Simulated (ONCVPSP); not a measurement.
**Run report: Hf, pseudopotential generation**

System: hafnium (Hf, Z = 72), core [Kr] 4d10 4f14 5s2, reference valence 5p6 5d2 6s1 6p1, valence charge 10.
Method: ONCV potential, PBE, scalar-relativistic, made with ONCVPSP 4.0.1.

### The input
```
# ATOM AND REFERENCE CONFIGURATION
# atsym  z   nc   nv     iexc    psfile
  Hf 72.00   11    4        4      upf
#
#   n    l    f
    1    0    2.00
    2    0    2.00
    2    1    6.00
    3    0    2.00
    3    1    6.00
    3    2   10.00
    4    0    2.00
    4    1    6.00
    4    2   10.00
    4    3   14.00
    5    0    2.00
    5    1    6.00
    5    2    2.00
    6    0    1.00
    6    1    1.00
#
# PSEUDOPOTENTIAL AND OPTIMIZATION
# lmax
    3
#
#   l,   rc,      ep,       ncon, nbas, qcut
    0    1.90    0.00    4    7    3.10
    1    2.55    0.00    4    6    4.90
    2    1.90    0.00    4    9    6.00
    3    2.45    0.47    3    7    4.00
#
# LOCAL POTENTIAL
# lloc, lpopt,  rc(5),   dvloc0
    0    5    1.90    0.00
#
# VANDERBILT-KLEINMAN-BYLANDER PROJECTORs
# l, nproj, debl
    0    0    1.10
    1    2    3.00
    2    2    1.60
    3    2    2.60
#
# MODEL CORE CHARGE
# icmod, fcfact, rcfact
    3    6.00    1.55
#
# LOG DERIVATIVE ANALYSIS
# epsh1, epsh2, depsh
   -3.00    5.00    0.02
#
# OUTPUT GRID
# rlmax, drl
    6.00    0.01
#
# TEST CONFIGURATIONS
# ncnf
    4
# nvcnf
#   n    l    f
    4
    5    1    6.00
    5    2    2.00
    6    0    2.00
    6    1    0.00
#
    4
    5    1    6.00
    5    2    2.00
    6    0    1.00
    6    1    0.00
#
    4
    5    1    6.00
    5    2    2.00
    6    0    0.00
    6    1    0.00
#
    4
    5    1    6.00
    5    2    1.00
    6    0    2.00
    6    1    0.00
#
```

Hardware: 1 CPU thread, shared host.

Command:
```bash
oncvpsp.x < Hf.dat > Hf.out
```

### Log (extracts)
```
ONCVPSP  (Optimized Norm-Conservinng Vanderbilt PSeudopotential)
scalar-relativistic version 4.0.1

ONCVPSP  (Optimized Norm-Conservinng Vanderbilt PSeudopotential)
scalar-relativistic version 4.0.1 03/01/2019

While it is not required under the terms of the GNU GPL, it is
suggested that you cite D. R. Hamann, Phys. Rev. B 88, 085117 (2013)
in any publication utilizing these pseudopotentials.

test_data: must have ncon+3 <= nbas <= ncon+5, l=   1
 for nproj=2
ERROR: test_data found   1 ERROR; stopping
```

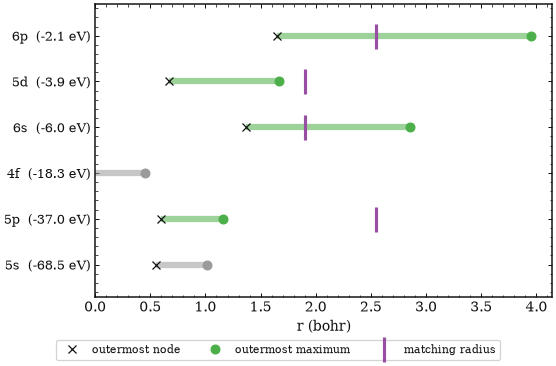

Outer shells of the all-electron reference atom: each bar runs from the outermost node (or the nucleus) to the outermost maximum of u(r); the tick is the radius chosen for the pseudo-wave. Shells without a tick have no pseudo-wave of their own. Levels, nodes and maxima are from ld1.x, scalar-relativistic.

- Radii against the shells: 5p: 2.55 bohr, outside the maximum; 6s: 1.90 bohr, between node and maximum; 5d: 1.90 bohr, outside the maximum; 6p: 2.55 bohr, between node and maximum.

### Outcome

```
quantity                   value
 outcome  refused by the program
```

### What went wrong

The generator stopped with the message “test_data: must have ncon+3 <= nbas <= ncon+5, l= 1”. In words: the input breaks a rule of the program on the basis size: nbas must lie between ncon + 3 and ncon + 5.

Cost: the ONCVPSP run behind this lasted 0.01 s of wall time on one thread (processor not recorded).
